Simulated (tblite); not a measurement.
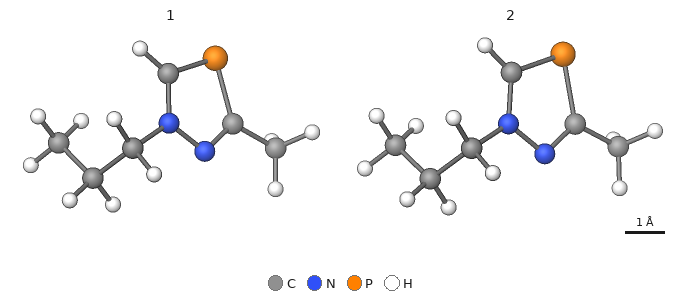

Two geometries of C₆H₁₁N₂P, drawn at one scale. One is the start of a relaxation, the other its converged end. Style: ball-and-stick. Shown at a tilt.

Method: tblite 0.8.0, GFN2-xTB geometry optimisation, gas phase. 

Which one is relaxed?

Answer. Structure 1 is the relaxed one. The atom that moves furthest after the best rigid fit is the P atom (0.23 Å). By element the largest moves are P 0.23 Å, H 0.21 Å, C 0.10 Å, N 0.08 Å. Some distances before and after: C–P 1.827 → 1.721 Å, C–P 1.850 → 1.775 Å, N–N 1.361 → 1.321 Å, C–N 1.346 → 1.308 Å. Among the angles between lasting bonds that change: P–C–H 123.2° → 127.9°, P–C–C 120.7° → 125.4°, P–C–N 118.8° → 114.7°. The energy falls by 43.5 kJ/mol in 57 geometry steps. Cost: 0.47 s on 1 thread of Arm Neoverse V1, on a shared host.
